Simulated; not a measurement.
Single-point calculation of PtSe2

- system: PtSe2 (3 atoms in the cell)
- method: independent-particle optics of r2SCAN bands, plane waves, PAW, no spin polarisation

The structure was built on a prototype by a generator. The geometry comes from this level: r2scan-rvv10. Figures and captions count atoms from 1; the log counts them from 0 in places.

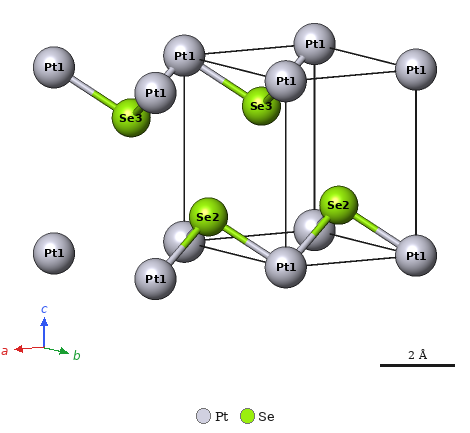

The structure (ball-and-stick view of the cell of the calculation, repeated 2 × 1 × 1, seen at an oblique angle; atoms are numbered from 1 in the order of the input). An atom can appear more than once, as a periodic image. Near neighbours in the periodic cell (some may lie outside the picture): Pt has 6 Se at 2.51 Å; Se has 3 Pt at 2.51 Å.

The input:
```yaml
crystal:
  lattice:
    - [3.7286503718, 0.0, 0.0]
    - [-1.8643251859, 3.2291059439, 0.0]
    - [0.0, 0.0, 5.2771565663]
  atoms:
    - { symbol: Pt, position: [0.0, 0.0, 0.0] }
    - { symbol: Se, position: [0.3333333333, 0.6666666667, 0.2462188986] }
    - { symbol: Se, position: [0.6666666667, 0.3333333333, 0.7537811014] }
kpoints:
  mp_grid: { grid: [6, 6, 4] }
hamiltonian:
  xc: r2scan
scf:
  occupations: { method: fermi_dirac, width: 0.02 }
output:
  optics:
    e_range: [0, 12]
    de: 0.05
    sigma: 0.1
    bands: { spectra_wanted_up_to: 12 }
```

Machine: 4 threads of Arm Neoverse V2, 24 GiB of memory available, shared host.

Run as:
```bash
dft run input.yaml --threads 4 --pin off --max-ram 3686MiB --backend cpu --events-out ev --progress --plain --runs-dir out
```

The program's output:
```
Engine: dft, aarch64-unknown-linux-gnu
Pseudopotentials: kind: paw
Pseudopotential: Pt, paw, valence charge 18, recommended cutoff 500 eV (meta_gga), Pt.paw
Pseudopotential: Se, paw, valence charge 16, recommended cutoff 500 eV (meta_gga), Se.paw
Functional definition: r2SCAN
  parameter k0 = 0.174
  parameter k1 = 0.065
  parameter a1 = 4.9479
  exchange = r2scan_x(k0 = k0, k1 = k1, a1 = a1)
  correlation = r2scan_c
Crystal: 3 atoms, lattice volume = 63.538 Å³
Basis set: ecut = 500 eV, 1651 PW (Γ), exchange–correlation on 120×120×160 points (64 copies of the dense FFT grid, shifted against one another)
Bands: 30, of which v1, the nominal top of the filled ones, is band 25 counted from 1 (24 counted from 0)
Symmetry: 12 space group operations
Space group: P-3m1 (ITA 164), of the structure as read, at distance tolerance 4.0e-5 Å
k-points: 24 of 144
Non-local potential: Pt, projectors of the file, l = 0: 3, l = 1: 2, l = 2: 2, l = 3: 1
Non-local potential: Se, projectors of the file, l = 0: 2, l = 1: 2, l = 2: 3, l = 3: 1
PAW form: soft (Blöchl's): semilocal exchange-correlation on the pseudo side does not see the compensation charge
PAW frozen core: Pt, regenerated for the run's functional (the file was generated under x = pbe(κ = 0.804, μ = 0.2195149727645171), c = pbe(β = 0.06672455060314922))
PAW frozen core: Se, regenerated for the run's functional (the file was generated under x = pbe(κ = 0.804, μ = 0.2195149727645171), c = pbe(β = 0.06672455060314922))
PAW one-centre angular grid: Pt, 590 points (default); XC on 160 Gauss nodes
PAW one-centre angular grid: Se, 590 points (default); XC on 160 Gauss nodes
Initial density: superposition of atomic densities (neutral atoms: chi_scale 0, normalization atom), corrected by the library's trained network
Initial wavefunctions: pseudopotential atomic-orbital guess
Functional: x = r2scan, c = r2scan; τ floored in thin density (d = 2e-4 eV/Å³)
SCF iter   1: F=—  HF=-23494.355052 eV  |F-HF|=—  |Δ(HF+E_count)|=         —  Δρ=6.44e-3  dr2=1.16e-2  dr2_τ=5.67e-2  ethr=1.77e-3  ⟨swp⟩=6.3  Hψ=2836  notcnv=0
preconditioner: auto → LDOS  [insulator: Δε(μ)=0.329 eV  Ē_g=10.577 eV  σ=0.020 eV  W_gap=0.79  n_scr=22 (ndim 8)  ℏωp=21.9 eV  f_vac=0.050  D(μ)=0.57/eV (n_scr^D=2)  ε∞_Penn≈5.3  β→1.0]
SCF iter   2: F=—  HF=-23494.391550 eV  |F-HF|=—  |Δ(HF+E_count)|=   3.65e-2  Δρ=2.77e-3  dr2=4.74e-3  dr2_τ=7.17e-4  ethr=2.32e-5  ⟨swp⟩=2.9  Hψ=1648  notcnv=0  defer=19
SCF iter   3: F=—  HF=-23494.389000 eV  |F-HF|=—  |Δ(HF+E_count)|=   2.55e-3  Δρ=7.94e-4  dr2=3.33e-4  dr2_τ=4.07e-5  ethr=9.47e-6  ⟨swp⟩=2.0  Hψ=1378  notcnv=0  defer=19
SCF iter   4: F=—  HF=-23494.388975 eV  |F-HF|=—  |Δ(HF+E_count)|=   2.52e-5  Δρ=2.69e-4  dr2=1.16e-4  dr2_τ=1.57e-5  ethr=6.67e-7  ⟨swp⟩=2.0  Hψ=1301  notcnv=0  defer=19
SCF iter   5: F=—  HF=-23494.388951 eV  |F-HF|=—  |Δ(HF+E_count)|=   2.33e-5  Δρ=4.12e-5  dr2=3.48e-7  dr2_τ=1.37e-7  ethr=2.33e-7  ⟨swp⟩=2.0  Hψ=878  notcnv=0  defer=19
SCF iter   6: F=—  HF=-23494.388957 eV  |F-HF|=—  |Δ(HF+E_count)|=   5.60e-6  Δρ=1.07e-5  dr2=3.85e-8  dr2_τ=5.31e-9  ethr=6.97e-10  ⟨swp⟩=2.0  Hψ=1049  notcnv=0  defer=19
SCF iter   7: F=—  HF=-23494.388957 eV  |F-HF|=—  |Δ(HF+E_count)|=   4.09e-8  Δρ=2.31e-6  dr2=3.85e-9  dr2_τ=6.35e-10  ethr=7.70e-11  ⟨swp⟩=2.3  Hψ=1210  notcnv=0  defer=19
SCF iter   8: F=—  HF=-23494.388957 eV  |F-HF|=—  |Δ(HF+E_count)|=  5.38e-10  Δρ=4.62e-7  dr2=8.78e-11  dr2_τ=6.90e-12  ethr=7.70e-12  ⟨swp⟩=2.0  Hψ=1206  notcnv=0  defer=19
SCF iter   9: F=-23494.388957 eV  HF=-23494.388957 eV  |F-HF|=7.28e-12  |Δ(HF+E_count)|=  6.18e-11  Δρ=7.00e-8  dr2=1.40e-12  dr2_τ=3.27e-13  ethr=1.00e-12  ⟨swp⟩=6.2  Hψ=2275  notcnv=0
SCF 1 converged in 9 iterations: F = -23494.388957 eV  dr2 = 1.40e-12
  greatest PAW one-centre occupation: 1.000 electrons in one spin orbital (limit 2), on the Pt atom at site 0 (counted from 0), in its partial waves of l = 0
```

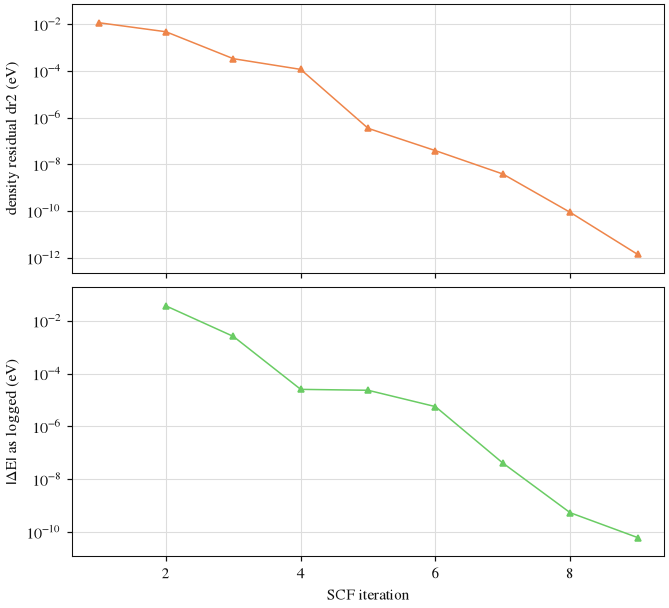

Convergence of the self-consistent field: density residual dr2 and size of the energy change against the SCF iteration. The residual falls at every step.

```
NSCF: frozen V_eff on 24 k-points
Optics k sum: 0 of 24 k-points
Optics k sum: 2 of 24 k-points
Optics k sum: 3 of 24 k-points
Optics k sum: 4 of 24 k-points
Optics k sum: 5 of 24 k-points
Optics k sum: 6 of 24 k-points
Optics k sum: 8 of 24 k-points
Optics k sum: 9 of 24 k-points
Optics k sum: 10 of 24 k-points
Optics k sum: 11 of 24 k-points
Optics k sum: 12 of 24 k-points
Optics k sum: 14 of 24 k-points
Optics k sum: 15 of 24 k-points
Optics k sum: 16 of 24 k-points
Optics k sum: 17 of 24 k-points
Optics k sum: 18 of 24 k-points
Optics k sum: 20 of 24 k-points
Optics k sum: 21 of 24 k-points
Optics k sum: 22 of 24 k-points
Optics k sum: 23 of 24 k-points
Optics k sum: 24 of 24 k-points
Optics k sum: 0 of 24 k-points
Optics k sum: 2 of 24 k-points
Optics k sum: 3 of 24 k-points
Optics k sum: 4 of 24 k-points
Optics k sum: 5 of 24 k-points
Optics k sum: 6 of 24 k-points
Optics k sum: 8 of 24 k-points
Optics k sum: 9 of 24 k-points
Optics k sum: 10 of 24 k-points
Optics k sum: 11 of 24 k-points
Optics k sum: 12 of 24 k-points
Optics k sum: 14 of 24 k-points
Optics k sum: 15 of 24 k-points
Optics k sum: 16 of 24 k-points
Optics k sum: 17 of 24 k-points
Optics k sum: 18 of 24 k-points
Optics k sum: 20 of 24 k-points
Optics k sum: 21 of 24 k-points
Optics k sum: 22 of 24 k-points
Optics k sum: 23 of 24 k-points
Optics k sum: 24 of 24 k-points
Optics k sum: 0 of 24 k-points
Optics k sum: 2 of 24 k-points
Optics k sum: 3 of 24 k-points
Optics k sum: 4 of 24 k-points
Optics k sum: 5 of 24 k-points
Optics k sum: 6 of 24 k-points
Optics k sum: 8 of 24 k-points
Optics k sum: 9 of 24 k-points
Optics k sum: 10 of 24 k-points
Optics k sum: 11 of 24 k-points
Optics k sum: 12 of 24 k-points
Optics k sum: 14 of 24 k-points
Optics k sum: 15 of 24 k-points
Optics k sum: 16 of 24 k-points
Optics k sum: 17 of 24 k-points
Optics k sum: 18 of 24 k-points
Optics k sum: 20 of 24 k-points
Optics k sum: 21 of 24 k-points
Optics k sum: 22 of 24 k-points
Optics k sum: 23 of 24 k-points
Optics k sum: 24 of 24 k-points
Optics k sum: 0 of 24 k-points
Optics k sum: 2 of 24 k-points
Optics k sum: 3 of 24 k-points
Optics k sum: 4 of 24 k-points
Optics k sum: 5 of 24 k-points
Optics k sum: 6 of 24 k-points
Optics k sum: 8 of 24 k-points
Optics k sum: 9 of 24 k-points
Optics k sum: 10 of 24 k-points
Optics k sum: 11 of 24 k-points
Optics k sum: 12 of 24 k-points
Optics k sum: 14 of 24 k-points
Optics k sum: 15 of 24 k-points
Optics k sum: 16 of 24 k-points
Optics k sum: 17 of 24 k-points
Optics k sum: 18 of 24 k-points
Optics k sum: 20 of 24 k-points
Optics k sum: 21 of 24 k-points
Optics k sum: 22 of 24 k-points
Optics k sum: 23 of 24 k-points
Optics k sum: 24 of 24 k-points
WARN: output.optics: on 1 of the rows wanted, those up to 12.000 eV, the energy-loss function is not bounded in the bands left out, and is left empty along some axis. In full: what the bands over the 47 summed would add to eps1, eps2 and the energy-loss function is held between a lower and an upper bound (9 Lanczos steps). eps1, eps2 and their loss function (loss_summed_bands) are given on every row as the summed bands alone make them. Along an axis, on a row where the two bounds hold the loss function to about 1 % of the greater of itself and 0.5 % of |1/eps|, its cell (loss_completed) is given, with the completed eps1 and eps2 that it is formed of (a cell that is left empty reads nan in the table and null in the record). The two bounds hold it so along every axis on 239 of the 240 rows up to 12.000 eV; on the other 1, the lowest at 0.150 eV, those cells are left empty along some axis; the steps ended with no row wanted left that a further step could bound, as where the summed bands' own error is too great, or, of a sum inside the cells of its k-points, where these part, or are assumed to part, too far in what the bands left out add (a denser output.optics.nscf_kmesh narrows that). The run works to bound the rows up to 12.000 eV and no higher ones: a peak of the loss function over that energy may be left empty with no warning. To have the run work for it, set output.optics.bands.spectra_wanted_up_to to a higher energy. perfect_screening_sum, loss_f_sum_n_eff and, beside carriers, perfect_screening_limit are those of loss_summed_bands: over the bounded function the two sums would run over rows that are not all bounded, and lack what the bands left out lay past the top of the energy grid. Bounded is said of the bands left out alone, which are those that the basis at basis.ecutwfc holds: it says nothing of that cutoff, of the k-point mesh, of what the sum inside its cells errs by (eps2_relative_error), of the factors of all_electron_strengths, nor of how far the SCF is converged. The bands left out are taken at the k-points, and what their mean over the points' cells stands off that by is in neither bound: the run's estimate of it, which the test of a row counts in, is 0.08 % of |eps| at the most among the values given; where the mean stood off by over 0.5 % the points' spread read 0.1 to 3 times that
SCF converged after 9 iterations
Free energy (F): -23494.388957 eV
Harris-Foulkes:  -23494.388957 eV  (|F-HF|=7.28e-12)
Internal energy: -23494.388159 eV  (E = F + TS)
E sigma→0 (E₀):  -23494.388558 eV
Entropy (-TS):   -0.000798 eV (-0.266 meV/atom)
Fermi energy:    12.394199 eV
--- Per-component energies (eV) ---
  E_band       = -1042.206476
  E_kinetic    = 874.253943
  E_local      = -7045.117705  (includes V_loc(G=0)·N_el)
  E_nonlocal   = -987.813095
  E_hartree    = 3260.149233
  E_xc         = -446.798489
  E_vxc        = -549.390030  (∫ρ·V_xc dr)
  E_paw        = -13331.075120  (= ΣΔE_a)
  E_vpaw       = 113.536339  (= ΣTr[D̂ρ^β])
  E_aug_tail   = -0.000274  (compensation charges beyond the density's cutoff)
  E_vtau       = 32.025910  (kinetic-family band-sum trace: ∫τ·v_τ [+ j·A + Jᵃ·Aᵃ] dr)
  E_ewald      = -5814.225617
  E_core_change = -3.761035  (= ΣΔE_core)
  E_smearing   = -0.000798  (= −TS)
  E_closure    = 0.000000  (closes the sum)
  Σ components = -23494.388957   (vs F -23494.388957, Δ=0.00e0)
--- Band table (eV; the first three rows and the last of 24) ---
  k-point 0: bands = ["-89.3954", "-43.0144", "-43.0144", "-42.9412", "-37.0845", "-37.0845", "-37.0824", "-37.0824", "-37.0631", "-37.0631", "-37.0590", "-37.0590", "-37.0510", "-37.0505", "-3.7462", "-1.1555", "5.0438", "5.7712", "5.7712", "8.1334", "8.1334", "9.5208", "11.1624", "11.1624", "12.4300", "13.8878", "13.8878", "16.5752", "16.8822", "20.1023"]
  k-point 1: bands = ["-89.3954", "-43.0144", "-43.0144", "-42.9412", "-37.0844", "-37.0844", "-37.0825", "-37.0825", "-37.0627", "-37.0627", "-37.0594", "-37.0594", "-37.0510", "-37.0505", "-3.5559", "-1.5675", "5.7109", "5.7913", "5.7913", "8.1227", "8.1227", "9.4870", "10.9810", "10.9810", "11.3709", "14.2167", "14.2167", "16.9513", "17.9374", "19.9082"]
  k-point 2: bands = ["-89.3954", "-43.0144", "-43.0144", "-42.9412", "-37.0843", "-37.0843", "-37.0825", "-37.0825", "-37.0622", "-37.0622", "-37.0599", "-37.0599", "-37.0509", "-37.0505", "-3.2746", "-2.0437", "5.8117", "5.8117", "6.5446", "8.1127", "8.1127", "9.3308", "10.4271", "10.8211", "10.8211", "14.5489", "14.5489", "17.5023", "18.8636", "19.6555"]
  k-point 23: bands = ["-89.3952", "-43.0223", "-43.0223", "-42.9402", "-37.0839", "-37.0835", "-37.0835", "-37.0823", "-37.0622", "-37.0608", "-37.0608", "-37.0605", "-37.0503", "-37.0503", "-1.7661", "-1.7661", "5.8334", "5.8334", "5.8416", "7.6489", "7.6489", "8.1554", "8.4560", "9.6929", "9.6929", "14.1485", "14.1485", "18.9505", "19.8842", "19.8842"]
```

Results in brief:

```tsv
quantity	value
outcome	converged
space group (tolerance 0.01 Å)	P-3m1 (164)
electrons treated	50
free energy	−23494.3890 eV
Fermi energy	12.394 eV
band gap	none (metallic)
wall time	1.7 min (CPU time 6.5 min)
peak memory	0.99 GiB
```

Notes on the run: the optical spectrum is taken on partly filled bands. Spin–orbit coupling is left out, which matters for Pt.
